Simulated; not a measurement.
# Zr2GeMo3: from a guess to a relaxed structure, part 3 of 4

Where does this trial cell of Zr2GeMo3 go when cell and atoms are let free?

DFT PBE, scalar-relativistic, plane waves, PAW. Earlier steps stand in the parts before.

## 4. Spin check on a coarse mesh

Contents of input.yaml:

```yaml
crystal:
  lattice:
    - [3.3931097983, 0.0, 0.0]
    - [0.0, 3.3931097983, 0.0]
    - [0.0, 0.0, 9.2479902129]
  atoms:
    - { symbol: Zr, position: [0.5, 0.5, 0.3238718882], spin: 1.0 }
    - { symbol: Zr, position: [0.5, 0.5, 0.6761281118], spin: 1.0 }
    - { symbol: Ge, position: [0.5, 0.5, 0.0] }
    - { symbol: Mo, position: [0.0, 0.0, 0.8653994641], spin: 1.0 }
    - { symbol: Mo, position: [0.0, 0.0, 0.1346005359], spin: 1.0 }
    - { symbol: Mo, position: [0.0, 0.0, 0.5], spin: 1.0 }
basis:
  ecutwfc: 420
kpoints:
  mp_grid: { grid: [6, 6, 2] }
hamiltonian:
  xc: pbe
scf:
  occupations: { method: gaussian, width: 0.1 }
  lower_state_search: "off"
output:
  forces: true
  stress: true
  eigenvalues: true
  populations: true
magnetization:
  spin_polarized: true
```

The run is started by

```
$ dft run input.yaml --threads 1 --pin off --max-ram 2560MiB --backend cpu --events-out ev --progress --plain --runs-dir out
```

What it wrote, cut to the lines that bear on the results:

```text
[...]
SCF converged after 17 iterations
Magnetization: 0.0000 μB (40.0000 up, 40.0000 down)
Absolute magnetization: 0.0000 μB (∫|ρ↑−ρ↓|, with the PAW one-centre terms)
Spin contamination: 0.0000 ħ² per cell (⟨S²⟩ above its minimum at these occupations)
[...]
       -0.000000      -0.008401      -0.000000
       -0.000000      -0.000000       0.031940
  P = ⅓ Tr σ = 0.0050 GPa (0.050 kbar)
--- Band table (eV; the first three rows and the last of 40) ---
[...]
--- Löwdin populations: 6 sites ---
  site symbol       q [e]    m [muB]
     0     Zr     11.7654     0.0000
     1     Zr     11.7654     0.0000
     2     Ge     14.1435     0.0000
     3     Mo     13.9230    -0.0000
     4     Mo     13.9230    -0.0000
     5     Mo     14.1710     0.0000
  spilling = 0.003860 (of n_electrons = 80.000000)
```

Wall time 48 s (1 thread of Arm Neoverse N1, shared host); peak memory 0.49 GiB.

Site by site:

```
atom  Löwdin electrons
 Zr1             11.77
 Zr2             11.77
 Ge3             14.14
 Mo4             13.92
 Mo5             13.92
 Mo6             14.17
```

The Löwdin counts miss 0.31 of the 80 electrons, which the atomic orbitals do not span, so they are no charges.

The same cell is solved with trial moments on Mo and Zr. The largest site moment that stays is 0.00 μB and the cell's total 0.00 μB. The workflow keeps spin only above 0.25 μB on a site, so the next run goes without spin.

## 5. Final relaxation

The end of the coarse run is made exact in the group found at a tolerance of 0.06 Å and reduced to its primitive cell.

Contents of input.yaml:

```yaml
crystal:
  lattice:
    - [3.3931097983, 0.0, 0.0]
    - [0.0, 3.3931097983, 0.0]
    - [0.0, 0.0, 9.2479902129]
  atoms:
    - { symbol: Zr, position: [0.5, 0.5, 0.3238718882] }
    - { symbol: Zr, position: [0.5, 0.5, 0.6761281118] }
    - { symbol: Ge, position: [0.5, 0.5, 0.0] }
    - { symbol: Mo, position: [0.0, 0.0, 0.8653994641] }
    - { symbol: Mo, position: [0.0, 0.0, 0.1346005359] }
    - { symbol: Mo, position: [0.0, 0.0, 0.5] }
basis:
  ecutwfc: 420
kpoints:
  mp_grid: { grid: [12, 12, 4] }
hamiltonian:
  xc: pbe
scf:
  occupations: { method: gaussian, width: 0.1 }
output:
  forces: true
  stress: true
  eigenvalues: true
  write_density: true
  write_potential: true
  elf: true
  volumetric_format: npy
relax:
  adjacent_minimum: "off"
  f_tol: 0.01
  max_steps: 80
  cell: { stress_tol: 0.05 }
```

The run is started by

```
$ dft run input.yaml --threads 1 --pin off --max-ram 2560MiB --backend cpu --events-out ev --progress --plain --runs-dir out
```

What it wrote:

```text
Warning: RAYON_NUM_THREADS=1 ignored (pool sized by the plan → 1); use --threads N
[... 10 set-up lines as earlier in the session ...]
Crystal: 6 atoms, lattice volume = 106.474 Å³
Basis set: ecut = 420 eV, 2075 PW (Γ), exchange–correlation on 48×48×128 points (8 copies of the dense FFT grid, shifted against one another)
Bands: 48, of which v1, the nominal top of the filled ones, is band 40 counted from 1 (39 counted from 0)
[... 1 set-up line as earlier in the session ...]
Space group: P4/mmm (ITA 123), of the structure as read, at distance tolerance 4.7e-5 Å
k-points: 84 of 576
[... 10 set-up lines as earlier in the session ...]
SCF iter   1: F=—  HF=-27531.174123 eV  |F-HF|=—  |Δ(HF+E_count)|=         —  Δρ=2.01e-2  dr2=3.34e0  ethr=1.77e-3  ⟨swp⟩=4.7  Hψ=13031  notcnv=0
preconditioner: auto → Kerker (q_TF=auto, 2.601 Å⁻¹)  [metal: Δε(μ)=0.005 eV  Ē_g=4.306 eV  σ=0.100 eV  W_gap=0.03  n_scr=26 (ndim 8)  ℏωp=19.7 eV  f_vac=0.000  D(μ)=4.04/eV (n_scr^D=30)]
SCF iter   2: F=—  HF=-27531.068084 eV  |F-HF|=—  |Δ(HF+E_count)|=   1.06e-1  Δρ=9.68e-3  dr2=9.52e-1  ethr=1.77e-3  ⟨swp⟩=1.0  Hψ=4704  notcnv=0  defer=6
SCF iter   3: F=—  HF=-27531.024912 eV  |F-HF|=—  |Δ(HF+E_count)|=   4.32e-2  Δρ=1.63e-3  dr2=1.50e-2  ethr=1.19e-3  ⟨swp⟩=1.4  Hψ=3919  notcnv=0  defer=6
SCF iter   4: F=—  HF=-27531.023403 eV  |F-HF|=—  |Δ(HF+E_count)|=   1.51e-3  Δρ=3.23e-4  dr2=6.30e-4  ethr=1.88e-5  ⟨swp⟩=2.0  Hψ=4589  notcnv=0  defer=15
SCF iter   5: F=—  HF=-27531.023357 eV  |F-HF|=—  |Δ(HF+E_count)|=   4.56e-5  Δρ=1.42e-4  dr2=2.43e-5  ethr=7.87e-7  ⟨swp⟩=2.0  Hψ=5340  notcnv=0  defer=19
SCF iter   6: F=—  HF=-27531.023379 eV  |F-HF|=—  |Δ(HF+E_count)|=   2.25e-5  Δρ=5.72e-5  dr2=3.91e-6  ethr=3.04e-8  ⟨swp⟩=2.0  Hψ=5582  notcnv=0  defer=170
SCF iter   7: F=—  HF=-27531.023378 eV  |F-HF|=—  |Δ(HF+E_count)|=   1.46e-6  Δρ=1.48e-5  dr2=2.14e-7  ethr=4.89e-9  ⟨swp⟩=2.0  Hψ=4714  notcnv=0  defer=170
SCF iter   8: F=-27531.023378 eV  HF=-27531.023378 eV  |F-HF|=1.65e-9  |Δ(HF+E_count)|=   2.47e-8  Δρ=3.11e-6  dr2=7.49e-9  ethr=1.25e-10  ⟨swp⟩=12.4  Hψ=24722  notcnv=0
SCF 1 converged in 8 iterations: F = -27531.023378 eV  dr2 = 7.49e-9
relax step   1: F+E_penalty+E_count = -27531.02337801 eV  Δ(F+E_penalty+E_count) = +0.000e0 eV  max|allowed force component| = 1.919e-2 eV/Å  Δτ_max = 0.0000 Å  P = -0.047 GPa  Ω = 106.474 Å³  (8 SCF iters, dr2 threshold 1.00e-7 eV, accepted)
Crystal: 6 atoms, lattice volume = 106.349 Å³
[... 2 set-up lines as earlier in the session ...]
iter 1 solved again at ethr=5.22e-6 eV; its pass at ethr=3.10e-3 eV (dr2=4.17e-3 eV) is discarded
SCF iter   1: F=—  HF=-27531.023524 eV  |F-HF|=—  |Δ(HF+E_count)|=         —  Δρ=1.11e-3  dr2=3.90e-3  ethr=5.22e-6  ⟨swp⟩=2.0  Hψ=17057  notcnv=0
preconditioner: auto → Kerker (q_TF=auto, 2.602 Å⁻¹)  [metal: Δε(μ)=0.007 eV  Ē_g=4.307 eV  σ=0.100 eV  W_gap=0.04  n_scr=26 (ndim 8)  ℏωp=19.7 eV  f_vac=0.000  D(μ)=4.58/eV (n_scr^D=48)]
SCF iter   2: F=—  HF=-27531.023304 eV  |F-HF|=—  |Δ(HF+E_count)|=   2.19e-4  Δρ=6.19e-4  dr2=1.20e-3  ethr=4.87e-6  ⟨swp⟩=1.0  Hψ=4032  notcnv=0
SCF iter   3: F=—  HF=-27531.023208 eV  |F-HF|=—  |Δ(HF+E_count)|=   9.68e-5  Δρ=8.78e-5  dr2=1.97e-5  ethr=1.50e-6  ⟨swp⟩=1.5  Hψ=4094  notcnv=0
SCF iter   4: F=—  HF=-27531.023255 eV  |F-HF|=—  |Δ(HF+E_count)|=   4.74e-5  Δρ=2.50e-5  dr2=9.09e-7  ethr=2.46e-8  ⟨swp⟩=2.0  Hψ=5609  notcnv=0
iter 5 did not close the SCF: its close was put off for the readings that it lacked (scf_convergence_deferred on its scf_iter line)
SCF iter   5: F=-27531.023254 eV  HF=-27531.023255 eV  |F-HF|=2.97e-7  |Δ(HF+E_count)|=   5.08e-7  Δρ=1.24e-5  dr2=2.67e-7  ethr=1.14e-9  ⟨swp⟩=2.0  Hψ=5090  notcnv=0
SCF iter   6: F=-27531.023254 eV  HF=-27531.023254 eV  |F-HF|=2.16e-8  |Δ(HF+E_count)|=   6.40e-8  Δρ=3.71e-6  dr2=2.50e-8  ethr=3.34e-10  ⟨swp⟩=6.1  Hψ=24171  notcnv=0
SCF 2 converged in 6 iterations: F = -27531.023254 eV  dr2 = 2.50e-8
relax step   2: F+E_penalty+E_count = -27531.02325446 eV  Δ(F+E_penalty+E_count) = +1.235e-4 eV  max|allowed force component| = 1.081e-2 eV/Å  Δτ_max = 0.0048 Å  P = +0.119 GPa  Ω = 106.349 Å³  energy of the carried Pulay correction = +2.769e-5 eV  (6 SCF iters, dr2 threshold 6.00e-7 eV, rejected (line search))
Crystal: 6 atoms, lattice volume = 106.467 Å³
iter 1 solved again at ethr=7.20e-6 eV; its pass at ethr=3.10e-3 eV (dr2=5.76e-3 eV) is discarded
SCF iter   1: F=—  HF=-27531.024417 eV  |F-HF|=—  |Δ(HF+E_count)|=         —  Δρ=9.24e-4  dr2=5.54e-3  ethr=7.20e-6  ⟨swp⟩=2.0  Hψ=17076  notcnv=0
preconditioner: auto → Kerker (q_TF=auto, 2.601 Å⁻¹)  [metal: Δε(μ)=0.006 eV  Ē_g=4.306 eV  σ=0.100 eV  W_gap=0.04  n_scr=26 (ndim 8)  ℏωp=19.7 eV  f_vac=0.000  D(μ)=4.65/eV (n_scr^D=48)]
SCF iter   2: F=—  HF=-27531.024209 eV  |F-HF|=—  |Δ(HF+E_count)|=   2.08e-4  Δρ=4.66e-4  dr2=1.56e-3  ethr=6.93e-6  ⟨swp⟩=1.0  Hψ=4032  notcnv=0
SCF iter   3: F=—  HF=-27531.024117 eV  |F-HF|=—  |Δ(HF+E_count)|=   9.28e-5  Δρ=8.00e-5  dr2=4.99e-5  ethr=1.96e-6  ⟨swp⟩=1.0  Hψ=4033  notcnv=0
SCF iter   4: F=—  HF=-27531.024154 eV  |F-HF|=—  |Δ(HF+E_count)|=   3.73e-5  Δρ=2.70e-5  dr2=1.70e-6  ethr=6.24e-8  ⟨swp⟩=1.5  Hψ=4160  notcnv=0
SCF iter   5: F=—  HF=-27531.024153 eV  |F-HF|=—  |Δ(HF+E_count)|=   1.29e-6  Δρ=1.49e-5  dr2=3.70e-7  ethr=2.13e-9  ⟨swp⟩=2.0  Hψ=5394  notcnv=0
SCF iter   6: F=—  HF=-27531.024153 eV  |F-HF|=—  |Δ(HF+E_count)|=   1.22e-7  Δρ=4.83e-6  dr2=2.47e-8  ethr=4.63e-10  ⟨swp⟩=2.0  Hψ=5821  notcnv=0
SCF iter   7: F=—  HF=-27531.024153 eV  |F-HF|=—  |Δ(HF+E_count)|=  2.47e-10  Δρ=1.15e-6  dr2=8.26e-9  ethr=3.09e-11  ⟨swp⟩=2.0  Hψ=6318  notcnv=0
SCF iter   8: F=—  HF=-27531.024153 eV  |F-HF|=—  |Δ(HF+E_count)|=  4.98e-10  Δρ=3.17e-7  dr2=2.16e-10  ethr=1.03e-11  ⟨swp⟩=1.1  Hψ=4039  notcnv=0
SCF iter   9: F=-27531.024153 eV  HF=-27531.024153 eV  |F-HF|=7.28e-12  |Δ(HF+E_count)|=  2.91e-11  Δρ=6.80e-8  dr2=7.54e-12  ethr=1.00e-12  ⟨swp⟩=5.1  Hψ=16161  notcnv=0
the search or the solves at the SCF's close seem to have found levels that the self-consistency loop had missed (the run counts 1). By its estimate they hold under 1e-12 electrons; where the run keeps them, the occupations were computed again with them
SCF 3 converged in 9 iterations: F = -27531.024153 eV  dr2 = 7.54e-12
relax step   3: F+E_penalty+E_count = -27531.02415261 eV  Δ(F+E_penalty+E_count) = -7.746e-4 eV  max|allowed force component| = 8.715e-3 eV/Å  Δτ_max = 0.0016 Å  P = -0.037 GPa  Ω = 106.467 Å³  energy of the carried Pulay correction = +1.517e-6 eV  (9 SCF iters, accepted)
[... 1 set-up line as earlier in the session ...]
iter 1 solved again at ethr=2.46e-7 eV; its pass at ethr=3.10e-3 eV (dr2=1.97e-4 eV) is discarded
SCF iter   1: F=—  HF=-27531.024074 eV  |F-HF|=—  |Δ(HF+E_count)|=         —  Δρ=1.18e-4  dr2=3.11e-7  ethr=2.46e-7  ⟨swp⟩=3.0  Hψ=21864  notcnv=0
preconditioner: auto → Kerker (q_TF=auto, 2.601 Å⁻¹)  [metal: Δε(μ)=0.002 eV  Ē_g=4.306 eV  σ=0.100 eV  W_gap=0.01  n_scr=26 (ndim 8)  ℏωp=19.7 eV  f_vac=0.000  D(μ)=4.62/eV (n_scr^D=48)]
SCF iter   2: F=—  HF=-27531.024142 eV  |F-HF|=—  |Δ(HF+E_count)|=   6.76e-5  Δρ=6.00e-5  dr2=7.99e-8  ethr=3.89e-10  ⟨swp⟩=2.0  Hψ=7157  notcnv=0
SCF iter   3: F=—  HF=-27531.024151 eV  |F-HF|=—  |Δ(HF+E_count)|=   8.96e-6  Δρ=8.08e-7  dr2=4.61e-10  ethr=9.99e-11  ⟨swp⟩=1.0  Hψ=4032  notcnv=0
SCF iter   4: F=—  HF=-27531.024151 eV  |F-HF|=—  |Δ(HF+E_count)|=  7.86e-10  Δρ=2.34e-7  dr2=7.54e-11  ethr=1.00e-12  ⟨swp⟩=2.0  Hψ=4647  notcnv=0
iter 5 did not close the SCF: its close was put off for the readings that it lacked (scf_convergence_deferred on its scf_iter line)
SCF iter   5: F=-27531.024151 eV  HF=-27531.024151 eV  |F-HF|=3.64e-12  |Δ(HF+E_count)|=    0.00e0  Δρ=1.28e-7  dr2=1.91e-11  ethr=1.00e-12  ⟨swp⟩=1.0  Hψ=4032  notcnv=0
iter 6 did not close the SCF: its close was put off for the readings that it lacked (scf_convergence_deferred on its scf_iter line)
SCF iter   6: F=-27531.024151 eV  HF=-27531.024151 eV  |F-HF|=7.28e-12  |Δ(HF+E_count)|=  7.28e-12  Δρ=1.71e-8  dr2=1.86e-13  ethr=1.00e-12  ⟨swp⟩=1.0  Hψ=4032  notcnv=0
iter 7 did not close the SCF: its close was put off for the readings that it lacked (scf_convergence_deferred on its scf_iter line)
SCF iter   7: F=-27531.024151 eV  HF=-27531.024151 eV  |F-HF|=7.28e-12  |Δ(HF+E_count)|=  7.28e-12  Δρ=5.02e-9  dr2=2.77e-14  ethr=1.00e-12  ⟨swp⟩=1.0  Hψ=4032  notcnv=0
iter 8 did not close the SCF: its close was put off for the readings that it lacked (scf_convergence_deferred on its scf_iter line)
SCF iter   8: F=-27531.024151 eV  HF=-27531.024151 eV  |F-HF|=7.28e-12  |Δ(HF+E_count)|=  7.28e-12  Δρ=1.03e-9  dr2=7.07e-16  ethr=1.00e-12  ⟨swp⟩=1.0  Hψ=4032  notcnv=0
SCF iter   9: F=-27531.024151 eV  HF=-27531.024151 eV  |F-HF|=7.28e-12  |Δ(HF+E_count)|=  7.28e-12  Δρ=3.29e-10  dr2=1.84e-16  ethr=1.00e-12  ⟨swp⟩=2.0  Hψ=11220  notcnv=0
SCF 4 converged in 9 iterations: F = -27531.024151 eV  dr2 = 1.84e-16
relax step   4: F+E_penalty+E_count = -27531.02415066 eV  Δ(F+E_penalty+E_count) = +1.950e-6 eV  max|allowed force component| = 8.717e-3 eV/Å  Δτ_max = 0.0000 Å  P = -0.037 GPa  Ω = 106.467 Å³  stress off target by 4.78e-2 GPa  SCF on the basis re-selected at this cell (its energy is not comparable with the rows above)  (9 SCF iters)
basis re-selected at this cell: Δ(F+E_penalty+E_count) = +1.950e-6 eV, ΔP = -0.000 GPa vs the last step (what re-selecting the basis moved, of the pressure what is left beyond the Pulay correction that the steps carried, after the strain that the cell walked since its last selection, with what the two solves' SCF thresholds leave and, on support functions, any second-order correction that the steps lacked; it is no measure of the basis error at this ecutwfc). This SCF's stress stands 4.78e-2 GPa from its target on what of the cell is left free (relax.cell.stress_tol is 5.00e-2 GPa) and its largest allowed force component is 8.72e-3 eV/Å (relax.f_tol is 1.00e-2 eV/Å): within both
SCF converged after 9 iterations
Free energy (F): -27531.024151 eV
Harris-Foulkes:  -27531.024151 eV  (|F-HF|=7.28e-12)
Internal energy: -27531.001041 eV  (E = F + TS)
E sigma→0 (E₀):  -27531.012596 eV
Entropy (-TS):   -0.023110 eV (-3.852 meV/atom)
Fermi energy:    17.231376 eV
--- Per-component energies (eV) ---
  E_band       = -444.579127
  E_kinetic    = 2106.856233
  E_local      = -6216.411508  (includes V_loc(G=0)·N_el)
  E_nonlocal   = 1011.837481
  E_hartree    = 2349.071116
  E_xc         = -950.823304
  E_vxc        = -1135.587015  (∫ρ·V_xc dr)
  E_paw        = -17534.258575  (= ΣΔE_a)
  E_vpaw       = -909.417034  (= ΣTr[D̂ρ^β])
  E_aug_tail   = 0.000484  (compensation charges beyond the density's cutoff)
  E_ewald      = -8297.272968
  E_smearing   = -0.023110  (= −TS)
  E_closure    = -0.000000  (closes the sum)
  Σ components = -27531.024151   (vs F -27531.024151, Δ=0.00e0)
--- Forces (eV/Å), atoms counted from 1 ---
  atom   1  Zr     0.00000000    -0.00000000     0.00871663
  atom   2  Zr    -0.00000000     0.00000000    -0.00871663
  atom   3  Ge     0.00000000     0.00000000     0.00000000
  atom   4  Mo     0.00000000    -0.00000000     0.00765070
  atom   5  Mo    -0.00000000     0.00000000    -0.00765070
  atom   6  Mo    -0.00000000    -0.00000000     0.00000000
  max |Σ_I F_I| component: 4.34e-18 eV/Å
--- Stress (GPa, compression-positive) ---
       -0.031723       0.000000      -0.000000
        0.000000      -0.031723      -0.000000
       -0.000000      -0.000000      -0.047808
  P = ⅓ Tr σ = -0.0371 GPa (-0.371 kbar)
--- Band table (eV; the first three rows and the last of 84) ---
  k-point 0: bands = ["-43.6918", "-43.5342", "-42.8428", "-30.9399", "-30.9228", "-18.2586", "-17.7615", "-17.7615", "-17.6296", "-17.6296", "-17.2184", "-16.9858", "-16.8901", "-16.8901", "-9.2068", "-8.9468", "-8.8548", "-8.8548", "-8.8525", "-8.8525", "-7.3755", "-7.3723", "-7.3248", "-7.3248", "-7.3194", "6.3751", "11.7230", "12.2614", "13.6212", "13.8915", "14.3993", "14.7242", "14.8999", "14.8999", "14.9077", "15.6702", "16.9972", "17.4042", "17.4042", "17.6310", "17.8973", "17.9895", "18.0244", "18.0244", "18.4790", "18.4790", "19.4623", "19.8084"]
  k-point 1: bands = ["-43.6918", "-43.5343", "-42.8428", "-30.9398", "-30.9228", "-18.2591", "-17.7615", "-17.7615", "-17.6297", "-17.6297", "-17.2148", "-16.9889", "-16.8901", "-16.8901", "-9.2033", "-8.9508", "-8.8548", "-8.8548", "-8.8525", "-8.8525", "-7.3755", "-7.3723", "-7.3248", "-7.3248", "-7.3188", "6.3854", "11.4224", "12.6713", "13.7005", "13.9526", "14.2653", "14.3174", "14.8999", "14.8999", "15.3371", "15.5545", "17.0429", "17.3972", "17.3972", "17.4673", "17.7404", "17.8869", "17.8869", "18.0317", "18.8164", "18.8164", "19.6340", "20.0383"]
  k-point 2: bands = ["-43.6918", "-43.5343", "-42.8428", "-30.9398", "-30.9229", "-18.2596", "-17.7615", "-17.7615", "-17.6297", "-17.6297", "-17.2112", "-16.9921", "-16.8901", "-16.8901", "-9.1997", "-8.9550", "-8.8547", "-8.8547", "-8.8525", "-8.8525", "-7.3755", "-7.3723", "-7.3248", "-7.3248", "-7.3183", "6.3959", "11.2421", "13.0832", "13.6515", "13.9037", "13.9736", "14.4514", "14.8998", "14.8998", "15.3575", "15.6021", "17.1212", "17.3187", "17.3907", "17.3907", "17.4988", "17.8060", "17.8060", "18.1189", "19.2905", "19.2905", "19.7765", "19.8672"]
  k-point 83: bands = ["-43.6757", "-43.5194", "-42.8269", "-30.8937", "-30.8733", "-18.2291", "-17.8808", "-17.8808", "-17.7376", "-17.7376", "-17.1930", "-17.0075", "-17.0075", "-16.9705", "-9.1392", "-9.1308", "-9.1308", "-9.1159", "-9.1159", "-8.9120", "-7.3782", "-7.3303", "-7.3303", "-7.3231", "-7.3019", "8.5003", "12.1936", "12.1936", "12.7834", "14.1667", "14.2481", "15.2732", "15.6887", "15.6887", "15.7852", "15.7852", "16.4156", "16.4156", "17.4406", "17.8520", "17.8520", "18.6952", "19.1021", "19.1110", "19.6651", "19.7237", "20.1177", "20.6572"]
--- Relaxed structure (3 steps of the walk, 2 accepted, 1 SCFs on fresh bases) ---
  F+E_penalty+E_count = -27531.02415066 eV   max|allowed force component| = 8.717e-3 eV/Å   (the final SCF, on the basis selected at the relaxed cell)
  cell:  # Å, volume = 106.4671 Å³
    - [3.398204374033579, -1.3787663311049389e-34, -4.825682158867286e-34]
    - [-1.3787663311049389e-34, 3.398204374033579, 6.893831655524694e-35]
    - [-1.1273567577143719e-33, 1.8789279295239532e-34, 9.219689930360685]
  atoms:
    - { symbol: Zr, position: [0.5, 0.5, 0.32377088618386324] }
    - { symbol: Zr, position: [0.5, 0.5, 0.6762291138161368] }
    - { symbol: Ge, position: [0.5, 0.5, 1.654099914310335e-36] }
    - { symbol: Mo, position: [-1.7589695015366894e-35, 2.631063624147326e-35, 0.8652263058740853] }
    - { symbol: Mo, position: [4.6265332267309717e-35, 2.631063624147326e-35, 0.13477369412591483] }
    - { symbol: Mo, position: [-1.0494691983958432e-35, -6.592440316683749e-35, 0.5] }
```

Wall time 3.5 min (1 thread of Arm Neoverse N1, shared host); peak memory 0.61 GiB.

The steps of the relaxation:

```
step  energy from step 1 (eV/cell)  largest force component (eV/Å)  pressure (GPa)  volume (Å³)
   1                        0.0000                          0.0192           -0.05       106.47
   2                        0.0001                          0.0108            0.12       106.35
   3                       -0.0008                          0.0087           -0.04       106.47
   4                       -0.0008                          0.0087           -0.04       106.47
```

Step 1 is the start. Step 4 repeats the geometry before it on a plane-wave basis chosen anew for that cell, so its energy need not be comparable with the rows above. Step 2 was tried and not accepted.

|  | before | after | change |
| --- | --- | --- | --- |
| a (Å) | 3.393 | 3.398 | +0.2 % |
| b (Å) | 3.393 | 3.398 | +0.2 % |
| c (Å) | 9.248 | 9.220 | -0.3 % |
| volume (Å³/atom) | 17.75 | 17.74 | 0.0 % |
| shortest distance (Å) | 2.490 | 2.485 | -0.2 % |
| space group (0.01 Å) | P4/mmm | P4/mmm | same |

The run keeps the 16 symmetry operations of the start, so it could not have lowered the symmetry.

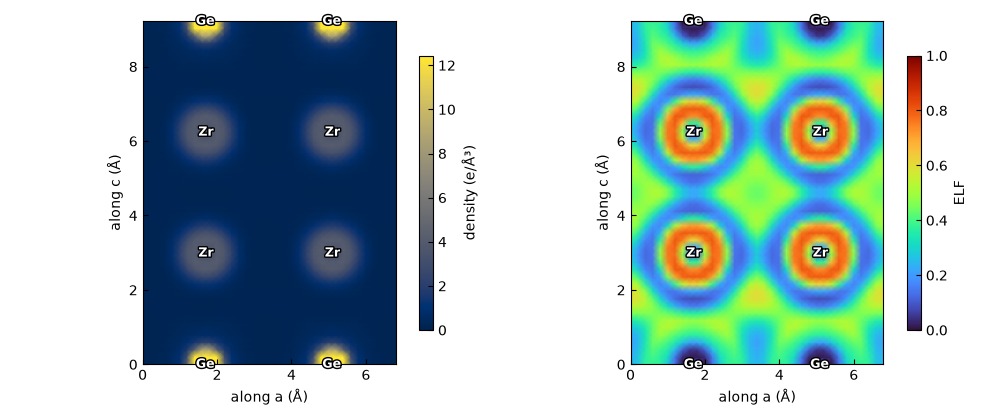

Density (left) and ELF (right) in a lattice plane of the grid's cell (edges 3.40 and 9.22 Å, at 0.500 of the third edge), which holds Zr and Ge. Only atoms in the plane are labelled; the density scale stops at 12.44 e/Å³. Both are smooth fields of the valence electrons: close to the nuclei they are not physical.

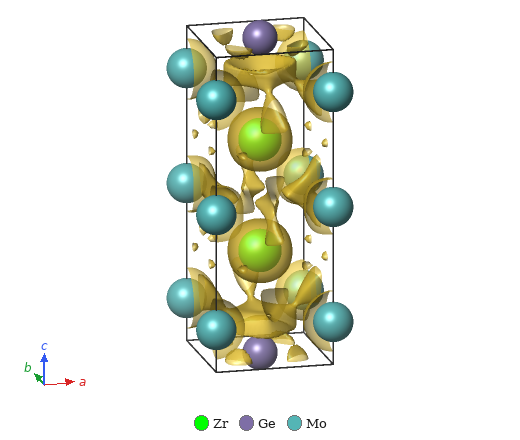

Surface of ELF = 0.46, drawn in one cell.

Outside the cores ELF peaks at 0.60 between the atoms, 1.8 Å from Mo; 0.52 beside Ge, off the lines to its neighbours, 1.3 Å from Ge.

(Part 3 of 4 ends here.)
